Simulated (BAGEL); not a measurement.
# One shape, several levels: C3H8 (SMILES CCC)

Aim: a comparison of 6 runs (HF/3-21G, HF/def2-SVP, B3LYP/6-31G*, PBE0/def2-SVP, RI-MP2/def2-SVPD, RI-MP2/aug-cc-pVDZ) of C3H8. 

Program for the calculation: BAGEL 1.2.2.

5 further runs of the same task are left out: 3 that didn't finish, 2 set aside as unsound or not needed.

## 1. The structure to begin with

The species is C3H8 (11 atoms), meant as a singlet with charge 0. SMILES: `CCC`. The coordinates come from a PBE0-D4/def2-TZVP relaxation.

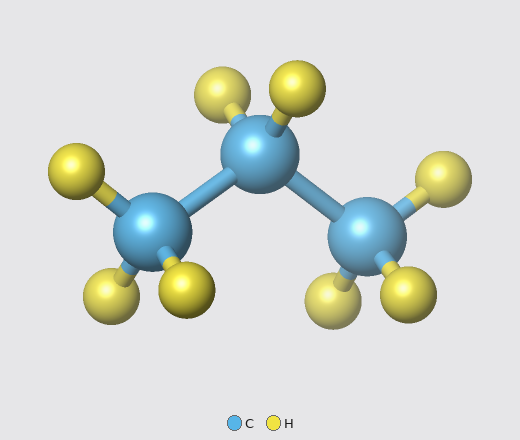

Viewed from a chosen angle; carbon blue, hydrogen yellow.

## 2. A single-point energy at HF/3-21G (run 1)

job.json reads:

```json
{ "bagel" : [

{
  "title" : "molecule",
  "basis" : "3-21g",
  "df_basis" : "qzvpp-jkfit",
  "angstrom" : false,
  "geometry" : [
    { "atom" : "C", "xyz" : [    -1.57319700,     1.36872863,    -1.24438465 ] },
    { "atom" : "C", "xyz" : [    -0.23432604,     0.34978831,     1.08205718 ] },
    { "atom" : "C", "xyz" : [     1.74667386,    -1.62781008,     0.44314078 ] },
    { "atom" : "H", "xyz" : [    -2.53298890,    -0.14626480,    -2.27201772 ] },
    { "atom" : "H", "xyz" : [    -0.23111351,     2.24688436,    -2.54848465 ] },
    { "atom" : "H", "xyz" : [    -2.98897981,     2.78772398,    -0.74984333 ] },
    { "atom" : "H", "xyz" : [     0.65573497,     1.91259181,     2.10647771 ] },
    { "atom" : "H", "xyz" : [    -1.62705419,    -0.46241598,     2.37992108 ] },
    { "atom" : "H", "xyz" : [     2.68908028,    -2.33910300,     2.13690230 ] },
    { "atom" : "H", "xyz" : [     3.19873941,    -0.84810908,    -0.80445641 ] },
    { "atom" : "H", "xyz" : [     0.89761991,    -3.24220311,    -0.52950126 ] }
  ]
},

{ "title" : "hf", "df" : false },

{ "title" : "print", "file" : "orbitals.molden", "orbitals" : true }

]}
```

Command:

```bash
$ BAGEL_NUM_THREADS=1 BAGEL job.json > job.out
```

Output:

```text
* using 1 threads per process

  ===============================================================
  ===============================================================

  *** Geometry ***

  { "atom" : "C", "xyz" : [     -1.573197,      1.368729,     -1.244385 ] },
  { "atom" : "C", "xyz" : [     -0.234326,      0.349788,      1.082057 ] },
  { "atom" : "C", "xyz" : [      1.746674,     -1.627810,      0.443141 ] },
  { "atom" : "H", "xyz" : [     -2.532989,     -0.146265,     -2.272018 ] },
  { "atom" : "H", "xyz" : [     -0.231114,      2.246884,     -2.548485 ] },
  { "atom" : "H", "xyz" : [     -2.988980,      2.787724,     -0.749843 ] },
  { "atom" : "H", "xyz" : [      0.655735,      1.912592,      2.106478 ] },
  { "atom" : "H", "xyz" : [     -1.627054,     -0.462416,      2.379921 ] },
  { "atom" : "H", "xyz" : [      2.689080,     -2.339103,      2.136902 ] },
  { "atom" : "H", "xyz" : [      3.198739,     -0.848109,     -0.804456 ] },
  { "atom" : "H", "xyz" : [      0.897620,     -3.242203,     -0.529501 ] },

  Number of auxiliary basis functions:      369

  Since a DF basis is specified, we compute 2- and 3-index integrals:
    o Being stored without compression. Storage requirement is 0.005 GB

  Number of basis functions:       43
  Number of electrons      :       26

    * METHOD: MOLECULE                             0.09

  *** RHF ***

  === Nuclear Repulsion ===
    82.7890006061

      * DIIS with orbital gradients will be used.

  === RHF iteration (3-21g) ===
      0       -108.69453371          0.05047271           0.04
      1       -116.88107663          0.06760010           0.04
      2       -117.47252370          0.02717193           0.04
      3       -117.60962747          0.00259081           0.04
      4       -117.61222748          0.00071896           0.04
      5       -117.61240848          0.00015900           0.04
      6       -117.61241706          0.00002491           0.04
      7       -117.61241733          0.00000413           0.04
      8       -117.61241734          0.00000103           0.04
      9       -117.61241734          0.00000035           0.04
     10       -117.61241734          0.00000009           0.04
     11       -117.61241734          0.00000002           0.03
     12       -117.61241734          0.00000001           0.03
    * SCF iteration converged.

    * Permanent dipole moment:
           (    0.003286,    -0.004877,    -0.015022) a.u.

    * METHOD: HF                                   0.55

    * METHOD: PRINT                                0.00

  ===============================================================
```

It took 0.8 s on 1 thread of Arm Neoverse V2, shared host.

## 3. A single-point energy at HF/def2-SVP (run 2)

hf.json reads:

```json
{ "bagel": [

{
  "title": "molecule",
  "basis": "svp",
  "df_basis": "qzvpp-jkfit",
  "angstrom": "false",
  "geometry": [
    { "atom": "C", "xyz": [ -1.57319700,  1.36872863, -1.24438465 ] },
    { "atom": "C", "xyz": [ -0.23432604,  0.34978831,  1.08205718 ] },
    { "atom": "C", "xyz": [  1.74667386, -1.62781008,  0.44314078 ] },
    { "atom": "H", "xyz": [ -2.53298890, -0.14626480, -2.27201772 ] },
    { "atom": "H", "xyz": [ -0.23111351,  2.24688436, -2.54848465 ] },
    { "atom": "H", "xyz": [ -2.98897981,  2.78772398, -0.74984333 ] },
    { "atom": "H", "xyz": [  0.65573497,  1.91259181,  2.10647771 ] },
    { "atom": "H", "xyz": [ -1.62705419, -0.46241598,  2.37992108 ] },
    { "atom": "H", "xyz": [  2.68908028, -2.33910300,  2.13690230 ] },
    { "atom": "H", "xyz": [  3.19873941, -0.84810908, -0.80445641 ] },
    { "atom": "H", "xyz": [  0.89761991, -3.24220311, -0.52950126 ] }
  ]
},
{
  "title": "hf",
  "df": "false"
},
{
  "title": "print",
  "file": "orbitals.molden",
  "orbitals": "true"
}

]}
```

Command:

```bash
$ BAGEL_NUM_THREADS=1 BAGEL hf.json > hf.out
```

Output:

```text
* using 1 threads per process

  ===============================================================
  ===============================================================

  *** Geometry ***

  { "atom" : "C", "xyz" : [     -1.573197,      1.368729,     -1.244385 ] },
  { "atom" : "C", "xyz" : [     -0.234326,      0.349788,      1.082057 ] },
  { "atom" : "C", "xyz" : [      1.746674,     -1.627810,      0.443141 ] },
  { "atom" : "H", "xyz" : [     -2.532989,     -0.146265,     -2.272018 ] },
  { "atom" : "H", "xyz" : [     -0.231114,      2.246884,     -2.548485 ] },
  { "atom" : "H", "xyz" : [     -2.988980,      2.787724,     -0.749843 ] },
  { "atom" : "H", "xyz" : [      0.655735,      1.912592,      2.106478 ] },
  { "atom" : "H", "xyz" : [     -1.627054,     -0.462416,      2.379921 ] },
  { "atom" : "H", "xyz" : [      2.689080,     -2.339103,      2.136902 ] },
  { "atom" : "H", "xyz" : [      3.198739,     -0.848109,     -0.804456 ] },
  { "atom" : "H", "xyz" : [      0.897620,     -3.242203,     -0.529501 ] },

  Number of auxiliary basis functions:      369

  Since a DF basis is specified, we compute 2- and 3-index integrals:
    o Being stored without compression. Storage requirement is 0.020 GB

  Number of basis functions:       82
  Number of electrons      :       26

    * METHOD: MOLECULE                             0.13

  *** RHF ***

  === Nuclear Repulsion ===
    82.7890006061

      * DIIS with orbital gradients will be used.

  === RHF iteration (svp) ===
      0       -104.21420184          0.04937301           0.35
      1       -115.75104128          0.07394471           0.35
      2       -117.66896717          0.03591196           0.34
      3       -118.11599555          0.01313271           0.34
      4       -118.18026881          0.00206178           0.34
      5       -118.18205046          0.00027781           0.33
      6       -118.18209550          0.00005292           0.32
      7       -118.18209767          0.00001075           0.32
      8       -118.18209776          0.00000331           0.31
      9       -118.18209777          0.00000100           0.31
     10       -118.18209777          0.00000014           0.30
     11       -118.18209777          0.00000004           0.29
     12       -118.18209777          0.00000001           0.28
     13       -118.18209777          0.00000000           0.27
    * SCF iteration converged.

    * Permanent dipole moment:
           (    0.004306,    -0.006394,    -0.019714) a.u.

    * METHOD: HF                                   4.55

    * METHOD: PRINT                                0.01

  ===============================================================
```

Run time: 5.1 s. Hardware: 1 thread of Arm Neoverse V2, shared host.

Runs 3 to 4 aren't shown in full; the table further down has their settings and results.

## 4. A single-point energy at RI-MP2/def2-SVPD (density fitting with qzvpp-jkfit) (run 5)

mp2.json reads:

```json
{ "bagel": [

{
  "title": "molecule",
  "basis": "def2-svpd.json",
  "df_basis": "qzvpp-jkfit",
  "angstrom": false,
  "geometry": [
    { "atom": "C", "xyz": [ -1.57319700,  1.36872863, -1.24438465 ] },
    { "atom": "C", "xyz": [ -0.23432604,  0.34978831,  1.08205718 ] },
    { "atom": "C", "xyz": [  1.74667386, -1.62781008,  0.44314078 ] },
    { "atom": "H", "xyz": [ -2.53298890, -0.14626480, -2.27201772 ] },
    { "atom": "H", "xyz": [ -0.23111351,  2.24688436, -2.54848465 ] },
    { "atom": "H", "xyz": [ -2.98897981,  2.78772398, -0.74984333 ] },
    { "atom": "H", "xyz": [  0.65573497,  1.91259181,  2.10647771 ] },
    { "atom": "H", "xyz": [ -1.62705419, -0.46241598,  2.37992108 ] },
    { "atom": "H", "xyz": [  2.68908028, -2.33910300,  2.13690230 ] },
    { "atom": "H", "xyz": [  3.19873941, -0.84810908, -0.80445641 ] },
    { "atom": "H", "xyz": [  0.89761991, -3.24220311, -0.52950126 ] }
  ]
},
{ "title": "hf" },
{ "title": "mp2", "ncore": 3 }

]}
```

The basis set def2-SVPD is read from a file made from the Basis Set Exchange's data (not shown).

Command:

```bash
$ BAGEL_NUM_THREADS=1 BAGEL mp2.json > mp2.out
```

Output:

```text
* using 1 threads per process

  ===============================================================
  ===============================================================

  *** Geometry ***

  { "atom" : "C", "xyz" : [     -1.573197,      1.368729,     -1.244385 ] },
  { "atom" : "C", "xyz" : [     -0.234326,      0.349788,      1.082057 ] },
  { "atom" : "C", "xyz" : [      1.746674,     -1.627810,      0.443141 ] },
  { "atom" : "H", "xyz" : [     -2.532989,     -0.146265,     -2.272018 ] },
  { "atom" : "H", "xyz" : [     -0.231114,      2.246884,     -2.548485 ] },
  { "atom" : "H", "xyz" : [     -2.988980,      2.787724,     -0.749843 ] },
  { "atom" : "H", "xyz" : [      0.655735,      1.912592,      2.106478 ] },
  { "atom" : "H", "xyz" : [     -1.627054,     -0.462416,      2.379921 ] },
  { "atom" : "H", "xyz" : [      2.689080,     -2.339103,      2.136902 ] },
  { "atom" : "H", "xyz" : [      3.198739,     -0.848109,     -0.804456 ] },
  { "atom" : "H", "xyz" : [      0.897620,     -3.242203,     -0.529501 ] },

  Number of auxiliary basis functions:      369

  Since a DF basis is specified, we compute 2- and 3-index integrals:
    o Being stored without compression. Storage requirement is 0.045 GB

  Number of basis functions:      124
  Number of electrons      :       26

    * METHOD: MOLECULE                             0.17

  *** RHF ***

  === Nuclear Repulsion ===
    82.7890006061

      * DIIS with orbital gradients will be used.

  === RHF iteration (def2-svpd.json) ===
      0       -118.02319159          0.01524331           0.05
      1       -118.15854794          0.00762558           0.06
      2       -118.18375775          0.00148935           0.06
      3       -118.18547812          0.00023779           0.06
      4       -118.18551600          0.00006924           0.06
      5       -118.18551980          0.00001542           0.06
      6       -118.18551997          0.00000335           0.06
      7       -118.18551997          0.00000060           0.06
      8       -118.18551997          0.00000015           0.06
      9       -118.18551997          0.00000006           0.06
     10       -118.18551997          0.00000002           0.06
     11       -118.18551997          0.00000000           0.06
    * SCF iteration converged.

    * Permanent dipole moment:
           (    0.006369,    -0.009472,    -0.029245) a.u.

    * METHOD: HF                                   0.81

  *** RHF ***

  === Nuclear Repulsion ===
    82.7890006061

      * DIIS with orbital gradients will be used.

  === RHF iteration (def2-svpd.json) ===
      0       -118.18551997          0.00000000           0.05
    * SCF iteration converged.

    * Permanent dipole moment:
           (    0.006369,    -0.009472,    -0.029245) a.u.

  === DF-MP2 calculation ===

    * freezing 3 orbitals
    * 3-index integral transformation done
    * assembly done

      MP2 correlation energy:   -0.4634453413      0.06

      MP2 total energy:       -118.6489653156

    * METHOD: MP2                                  0.19

  ===============================================================
```

It took 1.4 s on 1 thread of Arm Neoverse V2, shared host; peak memory 0.12 GiB.

## 5. The energy at RI-MP2/aug-cc-pVDZ (density fitting with qzvpp-jkfit) (run 6)

input.json reads:

```json
{ "bagel": [

{
  "title": "molecule",
  "basis": "aug-cc-pvdz.json",
  "df_basis": "qzvpp-jkfit",
  "angstrom": false,
  "geometry": [
    { "atom": "C", "xyz": [    -1.57319700,     1.36872863,    -1.24438465 ] },
    { "atom": "C", "xyz": [    -0.23432604,     0.34978831,     1.08205718 ] },
    { "atom": "C", "xyz": [     1.74667386,    -1.62781008,     0.44314078 ] },
    { "atom": "H", "xyz": [    -2.53298890,    -0.14626480,    -2.27201772 ] },
    { "atom": "H", "xyz": [    -0.23111351,     2.24688436,    -2.54848465 ] },
    { "atom": "H", "xyz": [    -2.98897981,     2.78772398,    -0.74984333 ] },
    { "atom": "H", "xyz": [     0.65573497,     1.91259181,     2.10647771 ] },
    { "atom": "H", "xyz": [    -1.62705419,    -0.46241598,     2.37992108 ] },
    { "atom": "H", "xyz": [     2.68908028,    -2.33910300,     2.13690230 ] },
    { "atom": "H", "xyz": [     3.19873941,    -0.84810908,    -0.80445641 ] },
    { "atom": "H", "xyz": [     0.89761991,    -3.24220311,    -0.52950126 ] }
  ]
},

{ "title": "hf" },

{ "title": "mp2", "ncore": 3 }

]}
```

The basis set aug-cc-pVDZ is read from a file made from the Basis Set Exchange's data (not shown).

Command:

```bash
$ BAGEL_NUM_THREADS=1 BAGEL input.json > input.out
```

Output:

```text
* using 1 threads per process

  ===============================================================
  ===============================================================

  *** Geometry ***

  { "atom" : "C", "xyz" : [     -1.573197,      1.368729,     -1.244385 ] },
  { "atom" : "C", "xyz" : [     -0.234326,      0.349788,      1.082057 ] },
  { "atom" : "C", "xyz" : [      1.746674,     -1.627810,      0.443141 ] },
  { "atom" : "H", "xyz" : [     -2.532989,     -0.146265,     -2.272018 ] },
  { "atom" : "H", "xyz" : [     -0.231114,      2.246884,     -2.548485 ] },
  { "atom" : "H", "xyz" : [     -2.988980,      2.787724,     -0.749843 ] },
  { "atom" : "H", "xyz" : [      0.655735,      1.912592,      2.106478 ] },
  { "atom" : "H", "xyz" : [     -1.627054,     -0.462416,      2.379921 ] },
  { "atom" : "H", "xyz" : [      2.689080,     -2.339103,      2.136902 ] },
  { "atom" : "H", "xyz" : [      3.198739,     -0.848109,     -0.804456 ] },
  { "atom" : "H", "xyz" : [      0.897620,     -3.242203,     -0.529501 ] },

  Number of auxiliary basis functions:      369

  Since a DF basis is specified, we compute 2- and 3-index integrals:
    o Being stored without compression. Storage requirement is 0.059 GB

  Number of basis functions:      141
  Number of electrons      :       26

    * METHOD: MOLECULE                             0.20

  *** RHF ***

  === Nuclear Repulsion ===
    82.7890006061

      * DIIS with orbital gradients will be used.

  === RHF iteration (aug-cc-pvdz.json) ===
      0       -117.95527198          0.02031562           0.06
      1       -118.20473739          0.01214789           0.07
      2       -118.27368162          0.00168843           0.07
      3       -118.27613641          0.00032195           0.07
      4       -118.27621748          0.00009026           0.07
      5       -118.27622472          0.00002001           0.07
      6       -118.27622503          0.00000444           0.07
      7       -118.27622504          0.00000092           0.07
      8       -118.27622504          0.00000027           0.07
      9       -118.27622504          0.00000008           0.07
     10       -118.27622504          0.00000002           0.07
     11       -118.27622504          0.00000001           0.07
    * SCF iteration converged.

    * Permanent dipole moment:
           (    0.006826,    -0.010150,    -0.031337) a.u.

    * METHOD: HF                                   0.94

  *** RHF ***

  === Nuclear Repulsion ===
    82.7890006061

      * DIIS with orbital gradients will be used.

  === RHF iteration (aug-cc-pvdz.json) ===
      0       -118.27622504          0.00000000           0.07
    * SCF iteration converged.

    * Permanent dipole moment:
           (    0.006826,    -0.010150,    -0.031337) a.u.

  === DF-MP2 calculation ===

    * freezing 3 orbitals
    * 3-index integral transformation done
    * assembly done

      MP2 correlation energy:   -0.4613376443      0.08

      MP2 total energy:       -118.7375626891

    * METHOD: MP2                                  0.24

  ===============================================================
```

Run time: 1.6 s. Hardware: 1 thread of Arm Neoverse V2, shared host; peak memory 0.14 GiB.

## 6. Overview of the runs

```csv
run,level,integral approximation,Cartesian functions,energy (Eh),dipole moment (D),wall time
1,HF/3-21G,none,no,-117.612417,0.04,0.8 s
2,HF/def2-SVP,none,no,-118.182098,0.05,5.1 s
3,"B3LYP/6-31G* (density fitting with qzvpp-jkfit, Cartesian functions)",qzvpp-jkfit,yes,-119.144028,0.06,9 s
4,PBE0/def2-SVP (density fitting with qzvpp-jkfit),qzvpp-jkfit,no,-118.901371,0.05,6.9 s
5,RI-MP2/def2-SVPD (density fitting with qzvpp-jkfit),qzvpp-jkfit,no,-118.648965,–,1.4 s
6,RI-MP2/aug-cc-pVDZ (density fitting with qzvpp-jkfit),qzvpp-jkfit,no,-118.737563,–,1.6 s
```

## 7. Summary of results

| quantity | value |
| --- | --- |
| run 6: total energy | -118.73756 Eh |
| run 6: correlation energy (3 core orbitals frozen) | -461.3 mEh |

What this shows: Over runs 1, 2, 3, 4 the dipole moment (its size) runs from 0.04 D (HF/3-21G) to 0.06 D (B3LYP/6-31G*). The two ends differ in method and basis. Over runs 1, 2, 4 the HOMO–LUMO gap runs from 11.03 eV (PBE0/def2-SVP) to 19.78 eV (HF/3-21G). Totals of different functionals can't be ranked against each other. All runs together took 25 s, the longest 9 s.
